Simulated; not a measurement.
# Al2O2 bilayer (AA') in a perpendicular field

Wanted: the out-of-plane response of the Al2O2 bilayer (AA'). A positive field points along +c.

Calculated with an electronic-structure code; plane-wave DFT, PBE-D4, built-in PAW, in the first sound run; inputs show where later runs differ.

## 1. Starting point

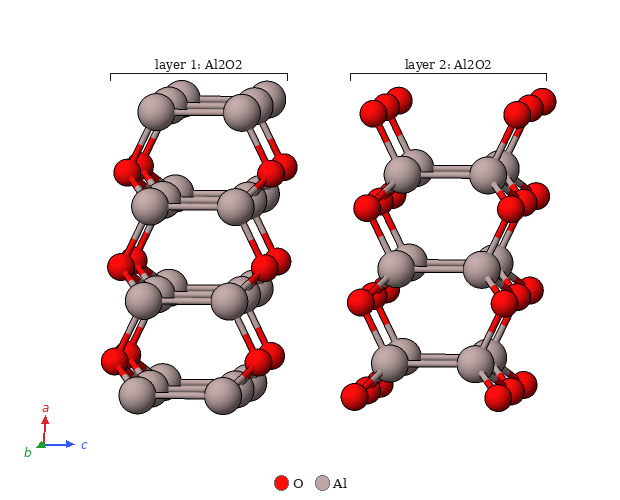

The starting structure, seen from the side, with the c axis across the page (oxygen red, aluminium light grey). 3×2×1 cells are drawn. Bonds to atoms that aren't drawn are left out. Some periodic images of atoms are drawn too.

The cell holds 8 atoms: 4 O and 4 Al. Cell: a = 2.964 Å, b = 2.964 Å, c = 53.042 Å, α = 90.0°, β = 90.0°, γ = 120.0°. Regions: layer 1: Al2O2, 4 atoms (2 O and 2 Al); layer 2: Al2O2, 4 atoms (2 O and 2 Al). Vacuum lies along c.

## 2. Relaxing the slab

The starting cell is a guess, so the in-plane lattice and the atoms are relaxed first, with the slab cut off from its images along the normal.

input.yaml

```yaml
crystal:
  lattice:
    - [2.964, 0.0, 0.0]
    - [-1.482, 2.5668992968, 0.0]
    - [0.0, 0.0, 53.0422852694]
  atoms:
    - { symbol: O, position: [0.3333333333, 0.6666666667, 0.3959105437] }
    - { symbol: Al, position: [0.0, 0.0, 0.4114749432] }
    - { symbol: Al, position: [0.0, 0.0, 0.4570989201] }
    - { symbol: O, position: [0.3333333333, 0.6666666667, 0.4726633196] }
    - { symbol: O, position: [0.0, 0.0, 0.5273366804] }
    - { symbol: Al, position: [0.3333333333, 0.6666666667, 0.5429010799] }
    - { symbol: Al, position: [0.3333333333, 0.6666666667, 0.5885250568] }
    - { symbol: O, position: [0.0, 0.0, 0.6040894563] }
  periodic: [true, true, false]
kpoints:
  mp_grid: { grid: [12, 12, 1] }
hamiltonian:
  xc: pbe
  dispersion: d4
scf:
  occupations: { method: fermi_dirac, width: 0.05 }
  convergence: { dr2_threshold: 1.0e-09 }
relax:
  f_tol: 0.004
  max_steps: 90
  cell: {}
output:
  write_potential: true
  write_density: true
  volumetric_format: npy
```

Started as:

```console
$ dft run input.yaml --threads 4 --pin off --max-ram 6144MiB --backend cpu --events-out ev --progress --plain --runs-dir out
```

Numbers of over 12 decimals in the logs are rounded to 6 here.

The program printed:

```text
Warning: relax.cell: scf.convergence.dr2_threshold = 1e-9 eV is looser than the 1.80677544217e-10 eV advised for a relaxation that steers and ends on the stress (1e-10 eV for each atom of the cell: 8, times the square of relax.cell.stress_2d_tol = 0.05 N/m over 21.0 Å (the atoms' height at the walk's start and 5 Å past either face), 2.376e-2 GPa, over a crystal's default 0.05). What an SCF threshold leaves in a stress goes as its square root, and in the free energy as the threshold itself, and one threshold admits the most on a small cell: [figures from the program's tests cut] Set scf.convergence.dr2_threshold to 1.80677544217e-10 eV or tighter. [rest of the remark cut]
Engine: dft, x86_64-unknown-linux-gnu
Pseudopotentials: kind: paw
Pseudopotential: O, paw, valence charge 6, recommended cutoff 420 eV (normal), O.paw
Pseudopotential: Al, paw, valence charge 3, recommended cutoff 420 eV (normal), Al.paw
Functional definition: PBE
  parameter kappa = 0.804
  parameter beta = 0.066725
  exchange = pbe_x(kappa = kappa, mu = beta*pi^2/3)
  correlation = pbe_c(beta = beta)
Crystal: 8 atoms, lattice volume = 403.561 Å³
Basis set: ecut = 420 eV, 7749 PW (Γ), exchange–correlation on 40×40×720 points (8 copies of the dense FFT grid, shifted against one another)
Bands: 26, of which v1, the nominal top of the filled ones, is band 18 counted from 1 (17 counted from 0)
Symmetry: 12 space group operations
Space group: P-3m1 (ITA 164), of the structure as read, at distance tolerance 7.4e-5 Å
k-points: 19 of 144
Non-local potential: O, projectors of the file, l = 0: 2, l = 1: 2, l = 2: 1
Non-local potential: Al, projectors of the file, l = 0: 2, l = 1: 2, l = 2: 1
PAW form: soft (Blöchl's): semilocal exchange-correlation on the pseudo side does not see the compensation charge
PAW one-centre angular grid: O, 110 points (default); XC on 64 Gauss nodes
PAW one-centre angular grid: Al, 110 points (default); XC on 64 Gauss nodes
Initial density: superposition of atomic densities (neutral atoms: chi_scale 0, normalization atom), corrected by the library's trained network
Initial wavefunctions: pseudopotential atomic-orbital guess
Functional: x = pbe(κ = 0.804, μ = 0.219515), c = pbe(β = 0.066725)
SCF iter   1: F=—  HF=-4428.357665 eV  |F-HF|=—  |Δ(HF+E_count)|=         —  Δρ=3.81e-3  dr2=5.91e-2  ethr=1.77e-3  ⟨swp⟩=13.9  Hψ=4390  notcnv=0  defer=12
preconditioner: auto → Resta (q_TF=auto, 1.824 Å⁻¹)  ε∞=1.7  [insulator: Δε(μ)=1.497 eV  Ē_g=12.842 eV  σ=0.050 eV  W_gap=1.00  n_scr=30 (ndim 8)  ℏωp=11.1 eV  f_vac=0.728  D(μ)=0.00/eV (n_scr^D=0)  ε∞_Penn≈1.7  vacuum switching on, ρ_ref=1.2e-2 e/Å³]
SCF iter   2: F=—  HF=-4428.354466 eV  |F-HF|=—  |Δ(HF+E_count)|=   3.20e-3  Δρ=2.42e-3  dr2=2.76e-2  ethr=1.64e-4  ⟨swp⟩=4.3  Hψ=1425  notcnv=0  defer=58
SCF iter   3: F=—  HF=-4428.350335 eV  |F-HF|=—  |Δ(HF+E_count)|=   4.13e-3  Δρ=9.37e-4  dr2=2.89e-3  ethr=7.65e-5  ⟨swp⟩=2.8  Hψ=786  notcnv=0  defer=58
SCF iter   4: F=—  HF=-4428.351992 eV  |F-HF|=—  |Δ(HF+E_count)|=   1.66e-3  Δρ=6.16e-4  dr2=2.31e-3  ethr=8.03e-6  ⟨swp⟩=3.8  Hψ=1089  notcnv=0  defer=58
SCF iter   5: F=—  HF=-4428.351946 eV  |F-HF|=—  |Δ(HF+E_count)|=   4.62e-5  Δρ=7.70e-5  dr2=2.50e-5  ethr=6.41e-6  ⟨swp⟩=2.9  Hψ=797  notcnv=0  defer=57
SCF iter   6: F=—  HF=-4428.351986 eV  |F-HF|=—  |Δ(HF+E_count)|=   4.08e-5  Δρ=5.88e-5  dr2=1.20e-5  ethr=6.95e-8  ⟨swp⟩=3.9  Hψ=1297  notcnv=0  defer=57
SCF iter   7: F=—  HF=-4428.351992 eV  |F-HF|=—  |Δ(HF+E_count)|=   6.05e-6  Δρ=1.01e-5  dr2=3.93e-7  ethr=3.34e-8  ⟨swp⟩=2.5  Hψ=818  notcnv=0  defer=57
SCF iter   8: F=—  HF=-4428.352005 eV  |F-HF|=—  |Δ(HF+E_count)|=   1.23e-5  Δρ=2.33e-6  dr2=2.13e-8  ethr=1.09e-9  ⟨swp⟩=3.4  Hψ=1105  notcnv=0  defer=57
SCF iter   9: F=-4428.352005 eV  HF=-4428.352005 eV  |F-HF|=4.30e-9  |Δ(HF+E_count)|=   9.45e-8  Δρ=3.65e-7  dr2=3.68e-10  ethr=2.78e-12  ⟨swp⟩=9.8  Hψ=4198  notcnv=0
SCF 1 converged in 9 iterations: F = -4428.352005 eV  dr2 = 3.68e-10
  greatest PAW one-centre occupation: 0.864 electrons in one spin orbital (limit 2), on the O atom at site 4 (counted from 0), in its partial waves of l = 0
relax step   1: F+E_penalty+E_count = -4428.35200485 eV  Δ(F+E_penalty+E_count) = +0.000e0 eV  max|allowed force component| = 3.771e0 eV/Å  Δτ_max = 0.0000 Å  P = -11.857 N/m  Ω = 403.561 Å³  fix = [c, alpha, beta]  reactions: c +0.000 N/m  (9 SCF iters, accepted)
Crystal: 8 atoms, lattice volume = 418.445 Å³
Basis set: ecut = 420 eV, 8013 PW (Γ), exchange–correlation on 40×40×720 points (8 copies of the dense FFT grid, shifted against one another)
Initial density: handed on by an earlier stage of this run
Initial wavefunctions: those handed on with the density
iter 1 solved again at ethr=1.24e-3 eV; its pass at ethr=3.10e-3 eV (dr2=4.45e-1 eV) is discarded
SCF iter   1: F=—  HF=-4429.321643 eV  |F-HF|=—  |Δ(HF+E_count)|=         —  Δρ=9.41e-3  dr2=4.44e-1  ethr=1.24e-3  ⟨swp⟩=2.3  Hψ=3992  notcnv=0
preconditioner: auto → Resta (q_TF=auto, 1.813 Å⁻¹)  ε∞=1.7  [insulator: Δε(μ)=1.465 eV  Ē_g=13.203 eV  σ=0.050 eV  W_gap=1.00  n_scr=30 (ndim 8)  ℏωp=10.9 eV  f_vac=0.736  D(μ)=0.00/eV (n_scr^D=0)  ε∞_Penn≈1.7  vacuum switching on, ρ_ref=1.3e-2 e/Å³]
SCF iter   2: F=—  HF=-4429.196381 eV  |F-HF|=—  |Δ(HF+E_count)|=   1.25e-1  Δρ=4.35e-3  dr2=5.25e-2  ethr=1.23e-3  ⟨swp⟩=3.7  Hψ=1283  notcnv=0  defer=18
SCF iter   3: F=—  HF=-4429.195752 eV  |F-HF|=—  |Δ(HF+E_count)|=   6.29e-4  Δρ=1.38e-3  dr2=8.67e-3  ethr=1.46e-4  ⟨swp⟩=3.4  Hψ=1184  notcnv=0  defer=50
SCF iter   4: F=—  HF=-4429.197336 eV  |F-HF|=—  |Δ(HF+E_count)|=   1.58e-3  Δρ=1.38e-3  dr2=1.37e-2  ethr=2.41e-5  ⟨swp⟩=2.7  Hψ=995  notcnv=0  defer=50
SCF iter   5: F=—  HF=-4429.195303 eV  |F-HF|=—  |Δ(HF+E_count)|=   2.03e-3  Δρ=1.27e-4  dr2=6.29e-5  ethr=2.41e-5  ⟨swp⟩=3.2  Hψ=919  notcnv=0  defer=50
SCF iter   6: F=—  HF=-4429.195442 eV  |F-HF|=—  |Δ(HF+E_count)|=   1.39e-4  Δρ=1.00e-4  dr2=2.77e-5  ethr=1.75e-7  ⟨swp⟩=3.2  Hψ=1142  notcnv=0  defer=50
SCF iter   7: F=—  HF=-4429.195433 eV  |F-HF|=—  |Δ(HF+E_count)|=   8.72e-6  Δρ=3.07e-5  dr2=2.71e-6  ethr=7.69e-8  ⟨swp⟩=2.8  Hψ=868  notcnv=0  defer=50
SCF iter   8: F=—  HF=-4429.195451 eV  |F-HF|=—  |Δ(HF+E_count)|=   1.83e-5  Δρ=3.55e-6  dr2=8.07e-8  ethr=7.53e-9  ⟨swp⟩=3.0  Hψ=985  notcnv=0  defer=51
SCF iter   9: F=—  HF=-4429.195451 eV  |F-HF|=—  |Δ(HF+E_count)|=   3.85e-9  Δρ=2.31e-6  dr2=1.80e-8  ethr=2.24e-10  ⟨swp⟩=3.3  Hψ=1026  notcnv=0  defer=51
SCF iter  10: F=-4429.195451 eV  HF=-4429.195451 eV  |F-HF|=5.73e-11  |Δ(HF+E_count)|=   4.88e-9  Δρ=5.23e-7  dr2=7.91e-10  ethr=2.78e-12  ⟨swp⟩=9.5  Hψ=3974  notcnv=0
[...]
relax step   4: F+E_penalty+E_count = -4429.41084401 eV  Δ(F+E_penalty+E_count) = -2.438e-2 eV  max|allowed force component| = 1.029e-1 eV/Å  Δτ_max = 0.0454 Å  P = +0.136 N/m  Ω = 401.639 Å³  energy of the carried Pulay correction = +1.541e-3 eV  fix = [c, alpha, beta]  reactions: c +0.000 N/m  (9 SCF iters, accepted)
[...]
relax step   5: F+E_penalty+E_count = -4429.41186859 eV  Δ(F+E_penalty+E_count) = -1.025e-3 eV  max|allowed force component| = 8.660e-3 eV/Å  Δτ_max = 0.0202 Å  P = +0.113 N/m  Ω = 401.274 Å³  energy of the carried Pulay correction = +1.834e-3 eV  fix = [c, alpha, beta]  reactions: c +0.000 N/m  (9 SCF iters, accepted)
[...]
relax step   6: F+E_penalty+E_count = -4429.41184124 eV  Δ(F+E_penalty+E_count) = +2.735e-5 eV  max|allowed force component| = 3.247e-3 eV/Å  Δτ_max = 0.0097 Å  P = -0.045 N/m  Ω = 401.411 Å³  energy of the carried Pulay correction = +1.724e-3 eV  fix = [c, alpha, beta]  reactions: c -0.000 N/m  (8 SCF iters, accepted)
[...]
relax step   7: F+E_penalty+E_count = -4429.41034230 eV  Δ(F+E_penalty+E_count) = +1.499e-3 eV  max|allowed force component| = 3.355e-3 eV/Å  Δτ_max = 0.0000 Å  P = -0.126 N/m  Ω = 401.411 Å³  fix = [c, alpha, beta]  reactions: c -0.000 N/m  stress off target by 1.26e-1 N/m on what of the cell is left free  SCF on the basis re-selected at this cell (its energy is not comparable with the rows above)  (5 SCF iters)
[...]
relax step   8: F+E_penalty+E_count = -4429.41048928 eV  Δ(F+E_penalty+E_count) = -1.470e-4 eV  max|allowed force component| = 6.480e-4 eV/Å  Δτ_max = 0.0005 Å  P = -0.003 N/m  Ω = 401.236 Å³  energy of the carried Pulay correction = +1.336e-4 eV  fix = [c, alpha, beta]  reactions: c -0.000 N/m  (6 SCF iters, accepted)
iter 1 solved again at ethr=3.88e-7 eV; its pass at ethr=3.10e-3 eV (dr2=1.40e-4 eV) is discarded
SCF iter   1: F=—  HF=-4429.410209 eV  |F-HF|=—  |Δ(HF+E_count)|=         —  Δρ=2.99e-6  dr2=2.31e-8  ethr=3.88e-7  ⟨swp⟩=5.8  Hψ=6431  notcnv=0
eigensolver tolerance schedule: the retry pair's looser diagonalisation over-reported the residual by 6060.48 of it (diagonalisation noise at 3.15 of the residual, at the tolerance the schedule requests for it); recorded, not acted on — ethr = c·dr2/N_el stays at c = 1.0e-1
preconditioner: auto → Resta (q_TF=auto, 1.825 Å⁻¹)  ε∞=1.7  [insulator: Δε(μ)=1.170 eV  Ē_g=13.688 eV  σ=0.050 eV  W_gap=1.00  n_scr=30 (ndim 8)  ℏωp=11.1 eV  f_vac=0.740  D(μ)=0.00/eV (n_scr^D=0)  ε∞_Penn≈1.7  vacuum switching on, ρ_ref=1.4e-2 e/Å³]
SCF iter   2: F=—  HF=-4429.410308 eV  |F-HF|=—  |Δ(HF+E_count)|=   9.96e-5  Δρ=1.80e-6  dr2=2.62e-8  ethr=6.40e-11  ⟨swp⟩=5.2  Hψ=1606  notcnv=0
SCF iter   3: F=—  HF=-4429.410308 eV  |F-HF|=—  |Δ(HF+E_count)|=   3.48e-9  Δρ=1.08e-6  dr2=2.11e-9  ethr=6.40e-11  ⟨swp⟩=1.6  Hψ=515  notcnv=0
SCF iter   4: F=-4429.410308 eV  HF=-4429.410308 eV  |F-HF|=6.73e-11  |Δ(HF+E_count)|=  7.48e-10  Δρ=5.44e-7  dr2=6.80e-10  ethr=2.78e-12  ⟨swp⟩=19.5  Hψ=4434  notcnv=0
SCF 9 converged in 4 iterations: F = -4429.410308 eV  dr2 = 6.80e-10
relax step   9: F+E_penalty+E_count = -4429.41030812 eV  Δ(F+E_penalty+E_count) = +1.812e-4 eV  max|allowed force component| = 6.561e-4 eV/Å  Δτ_max = 0.0000 Å  P = -0.005 N/m  Ω = 401.236 Å³  fix = [c, alpha, beta]  reactions: c -0.000 N/m  stress off target by 5.11e-3 N/m on what of the cell is left free  SCF on the basis re-selected at this cell (its energy is not comparable with the rows above)  (4 SCF iters)
basis re-selected at this cell: Δ(F+E_penalty+E_count) = +1.812e-4 eV, ΔP = -0.002 N/m vs the last step (what re-selecting the basis moved, of the pressure what is left beyond the Pulay correction that the steps carried, after the strain that the cell walked since its last selection, with what the two solves' SCF thresholds leave and, on support functions, any second-order correction that the steps lacked; it is no m [...]
WARN: The output density's exchange-correlation potential varies sharply where the density is thin. Do not read a vacuum level from v_tot or v_xc, or from such a field of the output density. On a cell that repeats whose density bears no net charge and no dipole along the vacuum's axis use v_es (v_loc + v_h of the components); under efield.dipole_correction with no amplitude use v_es + v_field, which holds any externa [...]
SCF converged after 4 iterations
Free energy (F): -4429.410308 eV
Harris-Foulkes:  -4429.410308 eV  (|F-HF|=6.73e-11)
Internal energy: -4429.410308 eV  (E = F + TS)
E sigma→0 (E₀):  -4429.410308 eV
Entropy (-TS):   -0.000001 eV (-0.000 meV/atom)
Fermi energy:    -4.343641 eV
--- Per-component energies (eV) ---
  E_band       = -485.156651
  E_kinetic    = 808.472150
  E_local      = -141016.425718  (includes V_loc(G=0)·N_el)
  E_nonlocal   = 232.024172
  E_hartree    = 70074.098121
  E_xc         = -457.863364
  E_vxc        = -497.327542  (∫ρ·V_xc dr)
  E_paw        = -2504.151150  (= ΣΔE_a)
  E_vpaw       = -160.103310  (= ΣTr[D̂ρ^β])
  E_aug_tail   = 0.009991  (compensation charges beyond the density's cutoff)
  E_ewald      = 68436.018038
  E_disp       = -1.592547  (pairwise vdW)
  E_smearing   = -0.000001  (= −TS)
  E_closure    = -0.000000  (closes the sum)
  Σ components = -4429.410308   (vs F -4429.410308, Δ=0.00e0)
--- Forces (eV/Å), atoms counted from 1 ---
  atom   1  O      0.00000000     0.00000000    -0.00010472
  atom   2  Al    -0.00000000    -0.00000000    -0.00033560
  atom   3  Al    -0.00000000    -0.00000000    -0.00020513
  atom   4  O      0.00000000     0.00000000     0.00065607
  atom   5  O     -0.00000000    -0.00000000    -0.00065607
  atom   6  Al    -0.00000000     0.00000000     0.00020513
  atom   7  Al     0.00000000     0.00000000     0.00033560
  atom   8  O     -0.00000000    -0.00000000     0.00010472
  max |Σ_I F_I| component: 1.11e-16 eV/Å
--- 2D stress c σ (N/m, compression-positive) ---
       -0.005106      -0.000000      -0.000000
       -0.000000      -0.005106      -0.000000
       -0.000000      -0.000000      -0.000000
  P = ½ c Tr σ = -0.0051 N/m
--- Band table (eV; the first three rows and the last of 19) ---
  k-point 0: bands = [... 14 lower, -9.4710, -9.4710, -7.6604, -6.9793, -3.3158, -2.7683, -0.9094, -0.6145, ... 4 higher]
  k-point 1: bands = [... 14 lower, -9.5200, -9.5191, -7.4487, -6.8720, -2.9681, -2.4695, -0.7118, -0.4236, ... 4 higher]
  k-point 2: bands = [... 14 lower, -9.6487, -9.6470, -7.0571, -6.6616, -2.1485, -1.7641, -0.2440, 0.0224, ... 4 higher]
  k-point 18: bands = [... 14 lower, -9.1060, -9.1060, -4.9353, -4.9353, -3.5003, -3.4345, -0.5347, -0.5347, ... 4 higher]
  the weakly bound empty levels are not read free of the cell's end (no_gap_told)
--- Relaxed structure (7 steps of the walk, 7 accepted, 2 SCFs on fresh bases) ---
  F+E_penalty+E_count = -4429.41030812 eV   max|allowed force component| = 6.561e-4 eV/Å   (the final SCF, on the basis selected at the relaxed cell)
  cell:  # Å, volume = 401.2358 Å³
    - [2.955449, 0, 0]
    - [-1.477724, 2.559494, 0]
    - [0, 0, 53.0422852694]
  atoms:
    - { symbol: O, position: [0.333333, 0.666667, 0.402160] }
    - { symbol: Al, position: [9.251858539620035e-18, -5.088522196306341e-17, 0.414660] }
    - { symbol: Al, position: [9.251858539620039e-18, -5.0885221963063406e-17, 0.463747] }
    - { symbol: O, position: [0.333333, 0.666667, 0.476060] }
    - { symbol: O, position: [9.25185853962003e-18, -5.0885221963063424e-17, 0.523940] }
    - { symbol: Al, position: [0.333333, 0.666667, 0.536253] }
    - { symbol: Al, position: [0.333333, 0.666667, 0.585340] }
    - { symbol: O, position: [9.251858539620017e-18, -5.0885221963063424e-17, 0.597840] }
```

It took 30 s on 4 threads of Intel Xeon Platinum 8488C (Sapphire Rapids), shared host; peak memory 0.86 GiB; 1.9 min of CPU time.

The steps of the relaxation:

```
step  energy less that of the first step (eV)  largest force component (eV/Å)  volume (Å³)
   1                                   0.0000                          3.7706       403.56
   2                                  -0.8434                          0.8108       418.45
   3                                  -1.0345                          0.2612       407.62
   4                                  -1.0588                          0.1029       401.64
   5                                  -1.0599                          0.0087       401.27
   6                                  -1.0598                          0.0032       401.41
  7*                                  -1.0583                          0.0034       401.41
   8                                  -1.0585                          0.0006       401.24
  9*                                  -1.0583                          0.0007       401.24
```

Relaxation steps marked * repeat the geometry before them on a plane-wave basis chosen anew for their cell, so energy and pressure can jump there.

Forces are held to the 12 operations that the run works with; a distortion that breaks them can't arise in this run.

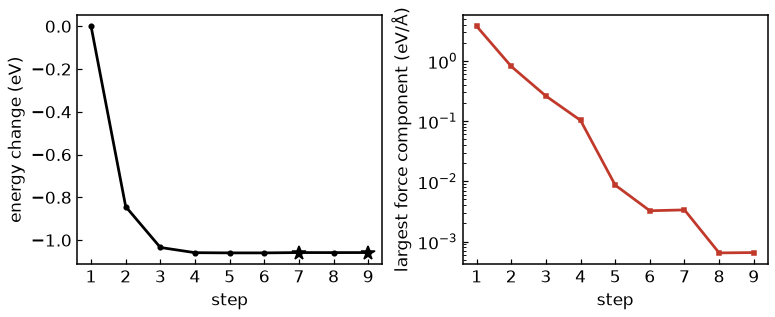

Energy and largest force along the relaxation. Stars mark steps on a basis chosen anew.

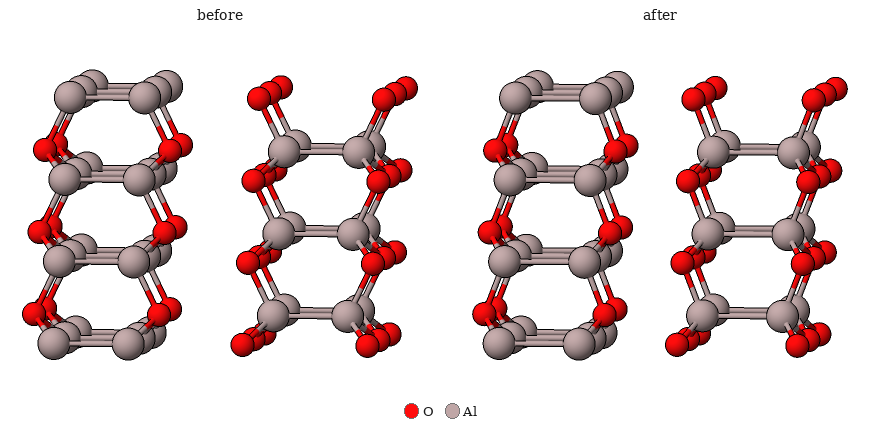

The structure before and after the relaxation, drawn at the same scale. Bonds to atoms that aren't drawn are left out.

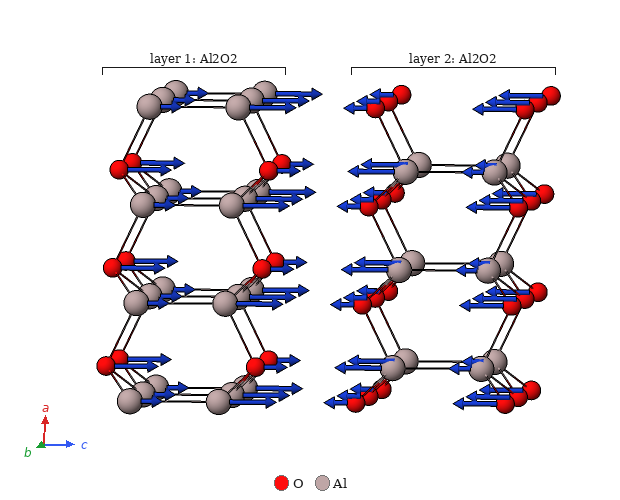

Displacements in the relaxation, exaggerated, measured against the changing cell; the longest in the cell stands for 0.35 Å. Bonds to atoms that aren't drawn are left out. 3×2×1 cells are drawn. Some periodic images of atoms are drawn too.

```
cell as run  before  after  change
      a (Å)   2.964  2.955  -0.3 %
      b (Å)   2.964  2.955  -0.3 %
```

The atoms that moved most (Å, along periodic axes as changes of fractional coordinates times the final cell, across vacuum about the mean position):

```
atom     dx     dy      dz  length
 Al6  0.000  0.000  -0.353   0.353
 Al3  0.000  0.000   0.353   0.353
  O1  0.000  0.000   0.331   0.331
  O8  0.000  0.000  -0.331   0.331
  O4  0.000  0.000   0.180   0.180
  O5  0.000  0.000  -0.180   0.180
 Al7  0.000  0.000  -0.169   0.169
 Al2  0.000  0.000   0.169   0.169
```

The lattice constant a goes from 2.964 to 2.955 Å.

(Part 1 of 4 ends here.)

[Logs are printed without paths, hosts, clocks, repeated set-up lines and the standing remarks that a program may print on its own settings, such as how far it seeks lower states.]

[Hosts, paths, dates, database ids (printed as entryN), source tags and the programs' standing remarks are cut or masked in the printed files.]

[Maps of the electrostatic potential energy from the program leave out the sawtooth potential of an applied field or a dipole correction, so their vacuum need not be flat; planar profiles and work functions include it.]
